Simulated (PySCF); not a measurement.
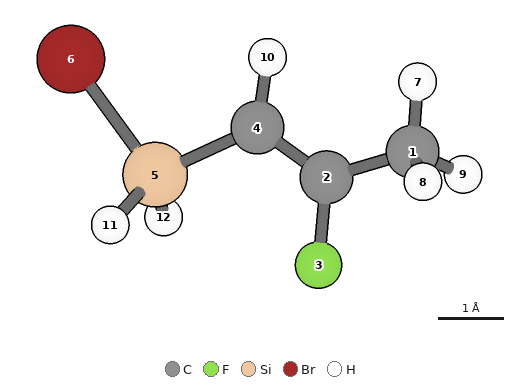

The structure as given in the input (ball-and-stick view, seen at a tilt; atoms are numbered from 1 in the order of the input).

# Geometry relaxation, with input and output: C3H6BrFSi

- system: C3H6BrFSi
- method: PBE0-D3(BJ)/def2-SVP geometry optimisation, gas phase (PySCF 2.14.0)

### Log
```
step   0  E = -3080.23479452  max force = 0.032370
step   1  E = -3080.23930147  max force = 0.004320
step   2  E = -3080.23946768  max force = 0.002848
step   3  E = -3080.23953255  max force = 0.002213
step   4  E = -3080.23958292  max force = 0.001201
step   5  E = -3080.23961025  max force = 0.000491
step   6  E = -3080.23962927  max force = 0.000694
step   7  E = -3080.23965211  max force = 0.000887
step   8  E = -3080.23966319  max force = 0.000353
optimisation converged
```

### Trajectory as extended XYZ (Å, eV, eV/Å), 9 frames, from step=0 to step=8
```
12
Properties=species:S:1:pos:R:3:forces:R:3 step=0 energy=-83817.45803
C    -2.1138   -0.2586    0.0468   -0.3334   1.6645  -0.1998
C    -0.6994   -0.1469   -0.3117    1.6246  -0.0521  -0.0585
F    -0.4863   -0.3932   -1.6350   -0.0934   0.1315   0.5938
C     0.3754    0.1387    0.4633   -1.6234  -0.3001  -0.5561
Si    2.0880    0.1894   -0.2115   -0.1081   0.2898   1.2159
Br    3.3447    0.7092    1.5604    0.2141   0.0152   0.1414
H    -2.2748   -0.0338    1.0985   -0.0023   0.0270   0.3282
H    -2.6874    0.4894   -0.5547    0.1463  -0.3899   0.2485
H    -2.5106   -1.2231   -0.1763   -0.3955  -1.1628  -0.3195
H     0.1446    0.3285    1.5201    0.2461  -0.0177  -0.1412
H     2.2879    1.2700   -1.1494    0.1106   0.4934  -0.7662
H     2.5713   -1.0979   -0.6594    0.2143  -0.6989  -0.4864
12
Properties=species:S:1:pos:R:3:forces:R:3 step=1 energy=-83817.58067
C    -2.1277   -0.1125   -0.1176   -0.0392  -0.2121  -0.0271
C    -0.6637   -0.0658   -0.3526   -0.2010   0.0221   0.1858
F    -0.3432   -0.1258   -1.6520   -0.0039  -0.0612  -0.1763
C     0.3180    0.0248    0.5444    0.2221   0.1252   0.1207
Si    2.0913    0.0908   -0.0047    0.0766  -0.0468  -0.0684
Br    3.3894    0.5198    1.7636   -0.0831  -0.0111   0.0118
H    -2.3475    0.0553    0.9427   -0.0314   0.0032   0.0208
H    -2.6347    0.6549   -0.7191   -0.0357   0.0398  -0.0467
H    -2.5416   -1.0969   -0.4116    0.0853   0.1749  -0.0104
H     0.0521    0.0947    1.6021   -0.0197  -0.0480  -0.0286
H     2.3238    1.1657   -1.0084    0.0109   0.0312   0.0145
H     2.5462   -1.2082   -0.5747    0.0192  -0.0173   0.0041
12
Properties=species:S:1:pos:R:3:forces:R:3 step=2 energy=-83817.58519
C    -2.1384   -0.1108   -0.1141    0.0042   0.0007   0.1464
C    -0.6761   -0.0600   -0.3610   -0.0424  -0.0665  -0.0364
F    -0.4022   -0.1471   -1.6729    0.1302   0.0081  -0.0405
C     0.3319    0.0356    0.5115   -0.0659   0.0576  -0.0249
Si    2.1173    0.0915   -0.0040   -0.0292  -0.0379  -0.0783
Br    3.3435    0.5011    1.8163   -0.0288  -0.0104   0.0154
H    -2.3594    0.0576    0.9468   -0.0272  -0.0029  -0.0005
H    -2.6529    0.6526   -0.7182    0.0212   0.0060   0.0025
H    -2.5440   -1.0924   -0.4098    0.0284   0.0255  -0.0294
H     0.0674    0.0964    1.5694    0.0078   0.0087   0.0364
H     2.3872    1.1788   -0.9860    0.0016   0.0025   0.0088
H     2.5880   -1.2066   -0.5659    0.0001   0.0085   0.0006
12
Properties=species:S:1:pos:R:3:forces:R:3 step=3 energy=-83817.58695
C    -2.1357   -0.1087   -0.1132    0.0239   0.0623  -0.0619
C    -0.6741   -0.0560   -0.3634    0.1138  -0.0452   0.0714
F    -0.3719   -0.1473   -1.6711   -0.0797   0.0086   0.0172
C     0.3281    0.0450    0.5145   -0.0654   0.0230  -0.0070
Si    2.1109    0.0865   -0.0085   -0.0219  -0.0110  -0.0252
Br    3.3203    0.4849    1.8240    0.0241  -0.0023   0.0285
H    -2.3642    0.0528    0.9476    0.0308  -0.0076  -0.0227
H    -2.6485    0.6574   -0.7164   -0.0007  -0.0031   0.0179
H    -2.5351   -1.0867   -0.4208   -0.0313  -0.0428  -0.0303
H     0.0633    0.1065    1.5728    0.0176   0.0156   0.0125
H     2.3918    1.1764   -0.9849   -0.0007  -0.0090   0.0065
H     2.5775   -1.2140   -0.5684   -0.0105   0.0115  -0.0068
12
Properties=species:S:1:pos:R:3:forces:R:3 step=4 energy=-83817.58833
C    -2.1316   -0.1079   -0.1226    0.0013   0.0326  -0.0073
C    -0.6671   -0.0537   -0.3496   -0.0618  -0.0103   0.0460
F    -0.3596   -0.1407   -1.6562    0.0266  -0.0139   0.0067
C     0.3258    0.0516    0.5368    0.0058   0.0085  -0.0531
Si    2.1017    0.0819   -0.0078    0.0258   0.0097   0.0254
Br    3.3338    0.4746    1.8127    0.0167  -0.0023   0.0141
H    -2.3742    0.0442    0.9358    0.0077  -0.0109  -0.0013
H    -2.6349    0.6639   -0.7258    0.0003   0.0061   0.0109
H    -2.5270   -1.0832   -0.4465   -0.0152  -0.0169  -0.0142
H     0.0652    0.1189    1.5962   -0.0025  -0.0023  -0.0254
H     2.3774    1.1684   -0.9889    0.0032  -0.0022   0.0061
H     2.5530   -1.2214   -0.5720   -0.0080   0.0018  -0.0079
12
Properties=species:S:1:pos:R:3:forces:R:3 step=5 energy=-83817.58907
C    -2.1338   -0.1053   -0.1244   -0.0013  -0.0043   0.0000
C    -0.6698   -0.0551   -0.3543   -0.0253  -0.0084  -0.0175
F    -0.3644   -0.1461   -1.6610    0.0133  -0.0142  -0.0086
C     0.3257    0.0524    0.5283    0.0130   0.0110   0.0104
Si    2.1064    0.0809   -0.0029    0.0047   0.0037   0.0185
Br    3.3304    0.4660    1.8264   -0.0048  -0.0056  -0.0102
H    -2.3710    0.0427    0.9355   -0.0051  -0.0092   0.0076
H    -2.6366    0.6712   -0.7216    0.0006   0.0118   0.0045
H    -2.5348   -1.0784   -0.4515    0.0012   0.0114  -0.0047
H     0.0631    0.1222    1.5866   -0.0010   0.0016  -0.0010
H     2.3910    1.1681   -0.9803    0.0059   0.0049   0.0061
H     2.5562   -1.2219   -0.5687   -0.0011  -0.0028  -0.0051
12
Properties=species:S:1:pos:R:3:forces:R:3 step=6 energy=-83817.58959
C    -2.1349   -0.0996   -0.1314   -0.0033  -0.0166  -0.0013
C    -0.6704   -0.0565   -0.3579    0.0208  -0.0146  -0.0357
F    -0.3604   -0.1593   -1.6632   -0.0055  -0.0013   0.0037
C     0.3241    0.0559    0.5258    0.0015   0.0020   0.0191
Si    2.1082    0.0775    0.0048   -0.0069  -0.0049   0.0124
Br    3.3245    0.4461    1.8427   -0.0080  -0.0024  -0.0151
H    -2.3724    0.0384    0.9299   -0.0068  -0.0060   0.0056
H    -2.6316    0.6870   -0.7205    0.0008   0.0105   0.0033
H    -2.5421   -1.0663   -0.4701    0.0064   0.0179  -0.0004
H     0.0586    0.1307    1.5829   -0.0039   0.0115   0.0066
H     2.4064    1.1680   -0.9647    0.0031   0.0068   0.0048
H     2.5523   -1.2250   -0.5663    0.0019  -0.0028  -0.0030
12
Properties=species:S:1:pos:R:3:forces:R:3 step=7 energy=-83817.59021
C    -2.1348   -0.0921   -0.1446   -0.0068  -0.0156   0.0003
C    -0.6687   -0.0592   -0.3614    0.0378   0.0058  -0.0456
F    -0.3497   -0.1731   -1.6639   -0.0147  -0.0049   0.0140
C     0.3205    0.0608    0.5272    0.0028  -0.0095   0.0240
Si    2.1085    0.0696    0.0181   -0.0116  -0.0013   0.0008
Br    3.3171    0.4204    1.8639   -0.0052  -0.0005  -0.0095
H    -2.3773    0.0232    0.9184   -0.0053  -0.0022   0.0012
H    -2.6197    0.7143   -0.7170    0.0003   0.0048   0.0015
H    -2.5503   -1.0455   -0.5092    0.0077   0.0137   0.0022
H     0.0490    0.1487    1.5818   -0.0064   0.0055   0.0083
H     2.4242    1.1632   -0.9423   -0.0005   0.0052   0.0008
H     2.5436   -1.2335   -0.5589    0.0018  -0.0009   0.0019
12
Properties=species:S:1:pos:R:3:forces:R:3 step=8 energy=-83817.59051
C    -2.1336   -0.0884   -0.1528   -0.0042  -0.0074   0.0020
C    -0.6660   -0.0616   -0.3618    0.0137  -0.0012  -0.0181
F    -0.3407   -0.1837   -1.6618   -0.0064   0.0042   0.0076
C     0.3182    0.0606    0.5321    0.0060  -0.0076   0.0096
Si    2.1066    0.0669    0.0254   -0.0030  -0.0024  -0.0018
Br    3.3156    0.4114    1.8715   -0.0022   0.0008  -0.0017
H    -2.3814    0.0164    0.9100   -0.0016   0.0002  -0.0009
H    -2.6107    0.7277   -0.7183    0.0001   0.0009   0.0003
H    -2.5524   -1.0348   -0.5305    0.0036   0.0045  -0.0004
H     0.0423    0.1544    1.5851   -0.0057   0.0059   0.0007
H     2.4256    1.1632   -0.9311   -0.0028   0.0019  -0.0001
H     2.5389   -1.2354   -0.5556    0.0025   0.0003   0.0028
```

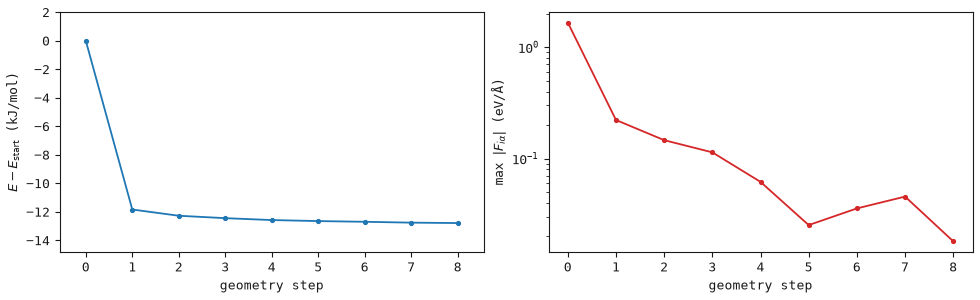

Progress of the relaxation, step by step (steps are counted from 0).

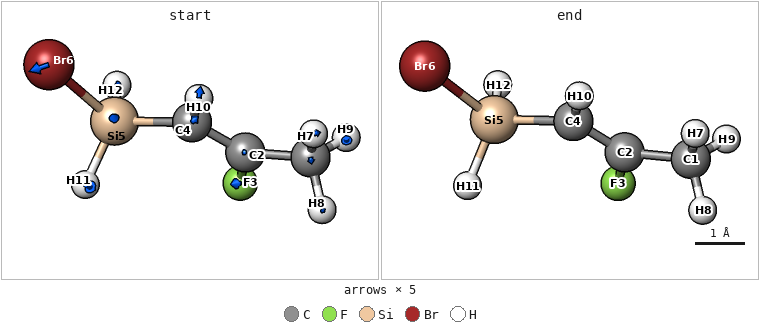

Before (left) and after (right) the relaxation, at one scale (ball-and-stick view, seen at a tilt). The blue arrows give the displacements, magnified 5 times. The largest move after the best rigid fit is that of Br6, 0.093 Å. Largest moves by element: Br 0.093 Å, H 0.090 Å, F 0.059 Å, Si 0.055 Å, C 0.043 Å. Among the contacts that change: Si5–H11 1.445 → 1.490 Å, Si5–H12 1.446 → 1.490 Å, C1–H9 1.067 → 1.102 Å, C2–C4 1.355 → 1.335 Å. Among the angles that change: H11–Si5–H12 114.7° → 109.3°, C4–Si5–Br6 103.8° → 107.2°, C2–C4–H10 114.8° → 117.8°. Over 8 geometry steps the energy falls by 12.8 kJ/mol. Largest force component: 1.7 eV/Å at the start, 0.018 eV/Å at the end. (Atoms are counted from 1 in the order of the input.)

This output came from the following input.

### The input
```
{"job": {"xc": "PBE0", "basis": "def2-SVP", "d3": "d3bj", "grid": 1, "shake": 0.01, "kind": "geom"}, "charge": 0, "multiplicity": 1}
C     -2.113800    -0.258550     0.046760
C     -0.699390    -0.146870    -0.311720
F     -0.486310    -0.393160    -1.634970
C      0.375400     0.138720     0.463260
Si     2.088050     0.189360    -0.211520
Br     3.344670     0.709220     1.560440
H     -2.274850    -0.033800     1.098480
H     -2.687400     0.489390    -0.554700
H     -2.510600    -1.223140    -0.176310
H      0.144610     0.328500     1.520110
H      2.287950     1.269990    -1.149440
H      2.571340    -1.097940    -0.659420
```

The first line tells a small driver script what to run in PySCF; the rest is the geometry in Å.

Launched with:
```bash
OMP_NUM_THREADS=1 python <driver script> task.json out
```

### Results in brief

| quantity | value |
| --- | --- |
| outcome | converged |
| total energy | −3080.239663 hartree |
| dipole moment | 2.97 D |
| point group | C1 |
| hardware | 1 CPU thread, shared host |
| wall time | 82 s |
| peak memory | 0.53 GiB |

Hardware: one thread of Arm Neoverse V1. The machine was shared with other jobs.
